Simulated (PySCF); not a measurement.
**C₇H₁₁P: runs on many settings**

Aim: see how C₇H₁₁P (`CC#CP(C)C1CC1`) answers to the choice of functional, basis, grid and SCF options.

The runs use PySCF 2.14.0, with density-fitted response routines of our own; the level of theory stands in each step. All values are computed, except where a source is named. Atoms are numbered from 0 throughout.

### Step 1. The starting structure

19 atoms, charge 0, multiplicity 1; geometry from: GFN2-xTB.

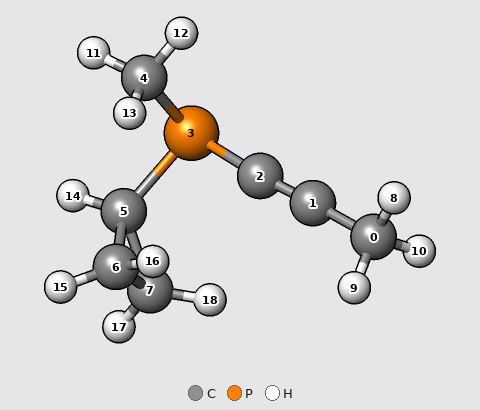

The starting geometry (carbon grey, phosphorus orange, hydrogen white), atoms numbered.

### Step 2. Nuclear shieldings: PBE0/pcSseg-1

Job settings and geometry (Å):

```
{"job": {"kind": "nmr", "xc": "PBE0", "basis": "pcSseg-1"}, "charge": 0, "multiplicity": 1}
C      3.094677    -1.192926     0.327844
C      1.962213    -0.450049    -0.178848
C      0.997498     0.174336    -0.542842
P     -0.333815     1.058967    -1.295299
C     -0.384976     2.487848    -0.107323
C     -1.739293     0.101379    -0.572825
C     -1.649650    -0.571755     0.764486
C     -1.676089    -1.392746    -0.485330
H      3.856222    -0.505589     0.696788
H      2.782922    -1.844634     1.144663
H      3.523753    -1.803696    -0.466900
H     -1.262024     3.095487    -0.325618
H      0.505022     3.098460    -0.247776
H     -0.430829     2.138659     0.923073
H     -2.698335     0.532354    -0.846703
H     -2.522929    -0.566940     1.400842
H     -0.714768    -0.513582     1.303237
H     -2.564002    -1.962503    -0.716162
H     -0.755398    -1.873820    -0.782769
```

Level: GIAO PBE0/pcSseg-1 NMR shielding, non-relativistic, gas phase.

Launch:

```
$ OMP_NUM_THREADS=1 python probes_run.py task.json out
```

One launch serves the whole session: the jobs run in the order shown.

Log:

```text
coarse grid: 16048 points
cycle   1  E = -614.0054048254  dE =  1.024e+00  |g| = 4.803e-01  |ddm| = 4.292e+00
cycle   2  E = -613.9902484340  dE =  1.516e-02  |g| = 5.415e-01  |ddm| = 1.163e+00
cycle   3  E = -614.0630121311  dE = -7.276e-02  |g| = 1.253e-01  |ddm| = 6.841e-01
cycle   4  E = -614.0660063847  dE = -2.994e-03  |g| = 5.855e-02  |ddm| = 1.462e-01
cycle   5  E = -614.0668473928  dE = -8.410e-04  |g| = 1.031e-02  |ddm| = 6.139e-02
cycle   6  E = -614.0668739711  dE = -2.658e-05  |g| = 2.902e-03  |ddm| = 1.625e-02
cycle   7  E = -614.0668760207  dE = -2.050e-06  |g| = 6.677e-04  |ddm| = 3.492e-03
final grid: 149480 points
cycle   8  E = -614.1176176536  dE = -4.949e-05  |g| = 9.432e-03  |ddm| = 4.855e-02
cycle   9  E = -614.1176089753  dE =  8.678e-06  |g| = 1.116e-02  |ddm| = 1.892e-02
cycle  10  E = -614.1176401024  dE = -3.113e-05  |g| = 1.283e-03  |ddm| = 1.155e-02
cycle  11  E = -614.1176404519  dE = -3.495e-07  |g| = 5.411e-04  |ddm| = 1.444e-03
cycle  12  E = -614.1176405191  dE = -6.725e-08  |g| = 1.462e-04  |ddm| = 6.024e-04
cycle  13  E = -614.1176405244  dE = -5.268e-09  |g| = 3.616e-05  |ddm| = 1.960e-04
cycle  14  E = -614.1176405248  dE = -3.483e-10  |g| = 9.665e-06  |ddm| = 6.975e-05
converged SCF energy = -614.1176405248

GIAO shielding tensors (ppm)
atom      isotropic    diamagn.    paramagn.     s11        s22        s33       span
  0 C      180.944     253.710     -72.765    172.384    173.106    197.342     24.958
  1 C       76.253     272.883    -196.630    -20.540     -1.258    250.556    271.095
  2 C      103.868     270.818    -166.950     11.040     23.345    277.220    266.180
  3 P      384.335     966.142    -581.807    345.763    372.539    434.702     88.939
  4 C      169.405     252.278     -82.873    157.179    164.974    186.063     28.884
  5 C      175.607     258.463     -82.856    144.331    167.377    215.113     70.781
  6 C      182.147     251.728     -69.581    153.121    177.489    215.830     62.708
  7 C      181.412     254.226     -72.814    155.716    176.503    212.016     56.299
  8 H       29.634      28.038       1.595     24.415     27.773     36.714     12.299
  9 H       29.636      31.574      -1.938     24.046     28.815     36.048     12.002
 10 H       29.652      27.379       2.274     24.398     27.743     36.816     12.419
 11 H       30.750      29.832       0.919     26.402     27.543     38.306     11.904
 12 H       30.432      29.821       0.611     26.000     27.481     37.816     11.816
 13 H       30.112      32.120      -2.008     25.714     30.172     34.451      8.737
 14 H       31.241      32.145      -0.905     24.151     27.924     41.647     17.496
 15 H       31.133      31.091       0.042     25.040     26.250     42.109     17.069
 16 H       30.875      33.702      -2.827     24.355     29.705     38.564     14.209
 17 H       31.035      30.802       0.233     24.807     26.228     42.069     17.262
 18 H       31.144      33.413      -2.269     24.022     30.398     39.013     14.991
```

Run time: 92 s. Hardware: 1 thread, shared host.

The references, computed at this level on geometries of the same kind, shield at (ppm): 1H TMS 31.72, 13C TMS 186.9, 31P H3PO4 318.4. Their shielding less the atom's gives the shift. The references are single molecules in the gas phase, so shifts against H2O, NH3, PH3, H3PO4 or CFCl3 are not on the usual liquid scales and can be off by tens of ppm. Atoms listed in one row are averaged.

```csv
atoms,environment,σ (ppm),δ (ppm),δ scaled to CDCl3
C1,alkyne carbon,76.3,110.7,106.1
C2,alkyne carbon,103.9,83.1,79.1
C4,methyl carbon bonded to P,169.4,17.5,15.2
C5,three-membered-ring carbon,175.6,11.3,9.1
C0,propargylic methyl carbon,180.9,6.0,3.9
"C6, C7",three-membered-ring carbon,181.8,5.1,3.1
"H8, H9, H10",hydrogen on a propargylic methyl carbon,29.64,2.08,2.06
"H11, H12, H13",hydrogen on a methyl carbon bonded to P,30.43,1.29,1.32
"H16, H18",hydrogen on a three-membered-ring carbon,31.01,0.71,0.77
"H15, H17",hydrogen on a three-membered-ring carbon,31.08,0.63,0.70
H14,hydrogen on a three-membered-ring carbon,31.24,0.48,0.55
P3,phosphorus bonded to 3 C,384.3,-66.0,–
```

The scaled column applies a straight-line fit of computed shieldings to shifts measured in CDCl3 (root-mean-square error 0.16 ppm for H, 1.9 ppm for C).

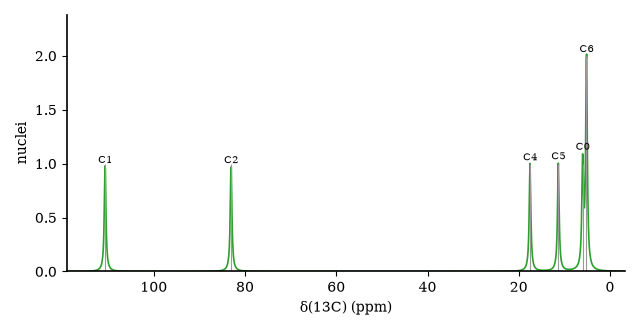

13C lines at the computed shifts, without couplings. Lines are broadened to a width of 0.42 ppm (Lorentzian).

Charges from the same density, by scheme (e):

```csv
atoms,Mulliken,IAO,Hirshfeld,ESP fit
C0,-0.17,-0.44,-0.09,-0.53
C1,-0.33,-0.02,-0.03,0.08
C2,-0.27,-0.33,-0.13,-0.08
P3,0.51,0.57,0.17,-0.19
C4,-0.44,-0.60,-0.17,-0.24
C5,-0.48,-0.33,-0.09,0.05
"C6, C7",-0.19,-0.29,-0.09,-0.33
```

Mulliken charges:

C0 -0.17; C1 -0.33; C2 -0.27; P3 0.51; C4 -0.44; C5 -0.48; C6 -0.19; C7 -0.19; H8 0.15; H9 0.15; H10 0.15; H11 0.13; H12 0.15; H13 0.14; H14 0.15; H15 0.13; H16 0.15; H17 0.13; H18 0.14

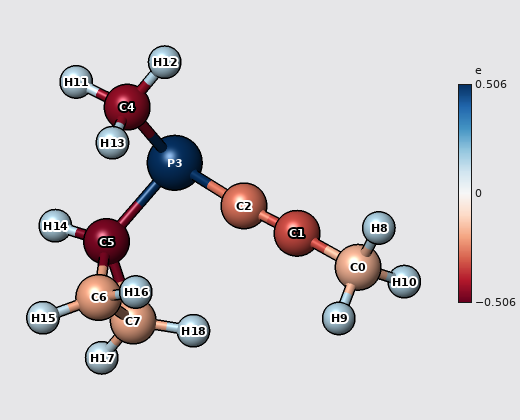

Mulliken charges, as colours on the atoms.

Mayer bond orders: C0–C1 1.20, C1–C2 2.72, C2–P3 0.89, P3–C4 1.00, P3–C5 0.91, C5–C6 0.94, C6–C7 0.97, C7–C5 0.96.

Ring of atoms C5, C6, C7: NICS(0) -44.9, NICS(1) -9.2, NICS(1)zz -25.2 ppm (means of both faces).

In rings of three or four atoms NICS is ruled by the nearby σ bonds, so it says little on aromaticity.

### Step 3. Ultraviolet spectrum: PBE0/def2-SVPD

The job, as its differences from that of step 2:

```diff
@@ -1,2 +1,2 @@
-{"job": {"kind": "nmr", "xc": "PBE0", "basis": "pcSseg-1"}, "charge": 0, "multiplicity": 1}
+{"job": {"kind": "uv", "xc": "PBE0", "basis": "def2-SVPD", "nstates": 6, "ntriplets": 2}, "charge": 0, "multiplicity": 1}
 C      3.094677    -1.192926     0.327844
```

With the program's defaults for keys left out, this is: TDDFT PBE0/def2-SVPD, vertical, gas phase, core orbitals frozen in the response.

Log:

```text
coarse grid: 16048 points
cycle   1  E = -613.7414296043  dE =  9.540e-01  |g| = 4.542e-01  |ddm| = 9.784e+00
cycle   2  E = -613.7238149993  dE =  1.761e-02  |g| = 5.261e-01  |ddm| = 2.108e+00
cycle   3  E = -613.7952207318  dE = -7.141e-02  |g| = 1.291e-01  |ddm| = 1.094e+00
cycle   4  E = -613.7986037617  dE = -3.383e-03  |g| = 5.709e-02  |ddm| = 3.123e-01
cycle   5  E = -613.7994158559  dE = -8.121e-04  |g| = 1.092e-02  |ddm| = 1.192e-01
cycle   6  E = -613.7994482525  dE = -3.240e-05  |g| = 2.799e-03  |ddm| = 4.413e-02
cycle   7  E = -613.7994502418  dE = -1.989e-06  |g| = 6.463e-04  |ddm| = 7.672e-03
final grid: 149480 points
cycle   8  E = -613.8798433176  dE = -5.664e-05  |g| = 9.241e-03  |ddm| = 2.476e-01
cycle   9  E = -613.8798347945  dE =  8.523e-06  |g| = 1.086e-02  |ddm| = 3.911e-02
cycle  10  E = -613.8798654521  dE = -3.066e-05  |g| = 1.381e-03  |ddm| = 2.007e-02
cycle  11  E = -613.8798658840  dE = -4.320e-07  |g| = 5.318e-04  |ddm| = 3.391e-03
cycle  12  E = -613.8798659504  dE = -6.639e-08  |g| = 1.524e-04  |ddm| = 1.316e-03
cycle  13  E = -613.8798659564  dE = -5.952e-09  |g| = 3.996e-05  |ddm| = 4.151e-04
cycle  14  E = -613.8798659568  dE = -4.336e-10  |g| = 1.061e-05  |ddm| = 1.355e-04
converged SCF energy = -613.8798659568

Static polarisability (au): isotropic 107.312, principal 87.286 103.202 131.448

Singlet excitations
state   eV       nm        f      main configurations
  1   5.2469    236.3   0.02314   H->L 0.90
  2   5.7638    215.1   0.10274   H->L+1 0.81, H-1->L 0.11
  3   6.0591    204.6   0.00675   H->L+2 0.93
  4   6.4471    192.3   0.01541   H-1->L+1 0.75
  5   6.5004    190.7   0.03980   H->L+3 0.60, H-1->L 0.13, H->L+4 0.08
  6   6.7000    185.1   0.03012   H->L+4 0.58, H-2->L 0.17

Triplet excitations (Tamm-Dancoff, eV): 4.6614 4.6847
```

Run time: 2.1 min. Hardware: 1 thread, shared host.

Frontier orbitals and where they lie:

```csv
orbital,eV,atoms
HOMO−3,-8.37,"C7 31 %, C5 20 %, C6 14 %"
HOMO−2,-8.10,"C2 30 %, C1 24 %, P3 10 %"
HOMO−1,-7.59,"C2 34 %, C1 32 %, C0 6 %"
HOMO,-6.31,"P3 44 %, C2 14 %, C1 13 %"
LUMO,0.34,"P3 20 %, C1 19 %, C2 18 %"
LUMO+1,0.52,"P3 21 %, C1 17 %, C2 15 %"
LUMO+2,0.68,"C0 30 %, C1 15 %, H10 10 %"
```

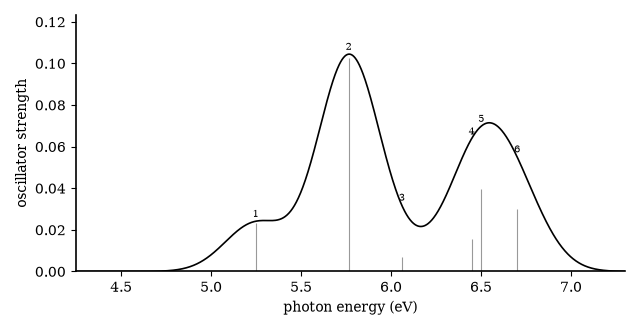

Absorption spectrum from the 6 singlet states computed; above the last one it falls off for lack of states. Lines are broadened to a width of 0.40 eV (Gaussian).

Further results of this job:

```csv
property,computed
dipole moment (D),1.67
polarisability (Å³),15.90
HOMO–LUMO gap (eV),6.65
−ε(HOMO) (eV),6.31
```

### Step 4. Excited states and response: PW91/def2-SVPD

The job, as its differences from that of step 3:

```diff
@@ -1,2 +1,2 @@
-{"job": {"kind": "uv", "xc": "PBE0", "basis": "def2-SVPD", "nstates": 6, "ntriplets": 2}, "charge": 0, "multiplicity": 1}
+{"job": {"kind": "uv", "xc": "PW91", "basis": "def2-SVPD", "nstates": 25, "ntriplets": 5, "tda": false, "scf": {"max_cycle": 72}}, "charge": -2, "multiplicity": 1}
 C      3.094677    -1.192926     0.327844
```

Level: TDDFT PW91/def2-SVPD, vertical, gas phase, core orbitals frozen in the response.

Log:

```text
final grid: 149480 points
cycle   1  E = -613.3892430403  dE =  1.418e+00  |g| = 1.178e+00  |ddm| = 1.252e+01
cycle   2  E = -602.7052218139  dE =  1.068e+01  |g| = 4.304e+00  |ddm| = 7.136e+02
cycle   3  E = -613.7159614331  dE = -1.101e+01  |g| = 7.893e-01  |ddm| = 6.061e+02
cycle   4  E = -613.4948584852  dE =  2.211e-01  |g| = 9.975e-01  |ddm| = 2.181e+02
cycle   5  E = -613.9033882247  dE = -4.085e-01  |g| = 3.373e-01  |ddm| = 1.193e+02
cycle   6  E = -613.9369843883  dE = -3.360e-02  |g| = 2.738e-01  |ddm| = 1.932e+02
cycle   7  E = -613.9794034472  dE = -4.242e-02  |g| = 1.402e-01  |ddm| = 1.392e+02
cycle   8  E = -613.9844658068  dE = -5.062e-03  |g| = 9.040e-02  |ddm| = 5.789e+01
cycle   9  E = -613.9877949313  dE = -3.329e-03  |g| = 4.476e-02  |ddm| = 3.632e+01
cycle  10  E = -613.9676046817  dE =  2.019e-02  |g| = 1.401e-01  |ddm| = 9.487e+01
cycle  11  E = -613.9878340651  dE = -2.023e-02  |g| = 3.818e-02  |ddm| = 5.688e+01
cycle  12  E = -613.9891798860  dE = -1.346e-03  |g| = 1.606e-02  |ddm| = 1.646e+01
cycle  13  E = -613.9892746367  dE = -9.475e-05  |g| = 1.153e-02  |ddm| = 3.740e+00
cycle  14  E = -613.9893800613  dE = -1.054e-04  |g| = 4.673e-03  |ddm| = 7.509e+00
cycle  15  E = -613.9893401801  dE =  3.988e-05  |g| = 7.275e-03  |ddm| = 6.397e+00
cycle  16  E = -613.9893813200  dE = -4.114e-05  |g| = 3.975e-03  |ddm| = 1.844e+00
cycle  17  E = -613.9893903725  dE = -9.052e-06  |g| = 2.753e-03  |ddm| = 6.206e-01
cycle  18  E = -613.9893977627  dE = -7.390e-06  |g| = 8.208e-04  |ddm| = 1.087e+00
cycle  19  E = -613.9893981797  dE = -4.170e-07  |g| = 4.206e-04  |ddm| = 1.214e-01
cycle  20  E = -613.9893983669  dE = -1.872e-07  |g| = 1.056e-04  |ddm| = 2.578e-01
cycle  21  E = -613.9893983727  dE = -5.816e-09  |g| = 4.358e-05  |ddm| = 3.503e-02
cycle  22  E = -613.9893983727  dE = -3.661e-11  |g| = 4.488e-05  |ddm| = 3.244e-02
cycle  23  E = -613.9893983741  dE = -1.358e-09  |g| = 1.076e-05  |ddm| = 1.844e-02
cycle  24  E = -613.9893983741  dE = -1.364e-12  |g| = 8.546e-06  |ddm| = 6.741e-03
converged SCF energy = -613.9893983741

Static polarisability (au): isotropic 945.607, principal 484.641 1032.412 1319.768

Singlet excitations
state   eV       nm        f      main configurations
  1   0.3120   3973.9   0.02286   H->L 0.50, H->L+1 0.46
  2   0.4221   2937.3   0.05539   H->L 0.46, H->L+1 0.38, H->L+2 0.15
  3   0.7746   1600.6   0.12266   H->L+2 0.67, H->L+3 0.17, H->L+1 0.13
  4   0.9739   1273.1   0.12146   H->L+3 0.82, H->L+2 0.13
  5   1.2063   1027.8   0.02017   H->L+4 0.99
  6   1.3502    918.3   0.19034   H->L+5 0.97
  7   1.6723    741.4   0.01540   H->L+6 0.95
  8   1.9575    633.4   0.06822   H->L+7 0.96
  9   2.1401    579.3   0.04680   H->L+8 0.93
 10   2.2757    544.8   0.06868   H->L+9 0.98
 11   2.5243    491.2   0.12208   H->L+10 0.85
 12   2.6521    467.5   0.04358   H->L+11 0.63, H->L+12 0.27
 13   2.7311    454.0   0.04907   H->L+12 0.70, H->L+11 0.26
 14   2.8606    433.4   0.03204   H->L+13 0.95
 15   3.1728    390.8   0.02869   H->L+14 0.85, H->L+15 0.14
 16   3.2031    387.1   0.00564   H->L+15 0.85, H->L+14 0.14
 17   3.4380    360.6   0.10303   H->L+16 0.96
 18   3.4785    356.4   0.01413   H->L+17 0.97
 19   3.7463    331.0   0.05010   H->L+18 0.95
 20   3.8407    322.8   0.01157   H->L+19 0.97
 21   3.9832    311.3   0.02604   H->L+20 0.98
 22   4.0928    302.9   0.03240   H->L+21 0.98
 23   4.3490    285.1   0.01308   H->L+22 0.88, H-1->L 0.08
 24   4.3991    281.8   0.04736   H-1->L 0.76, H-1->L+1 0.14
 25   4.4650    277.7   0.02594   H-1->L+1 0.83, H-1->L 0.13

Triplet excitations (Tamm-Dancoff, eV): -0.2170 -0.0080 0.3791 0.6669 0.9165
```

Wall time 5.4 min (1 thread, shared host).

The run ended normally, but its values are not to be used for the molecule: the charge was changed to -2, at the geometry of the original. Its HOMO lies at 5.81 eV, against -6.31 eV in step 3 (PBE0/def2-SVPD), a different level, so the two don't compare directly.

[end of part 1 of 2]
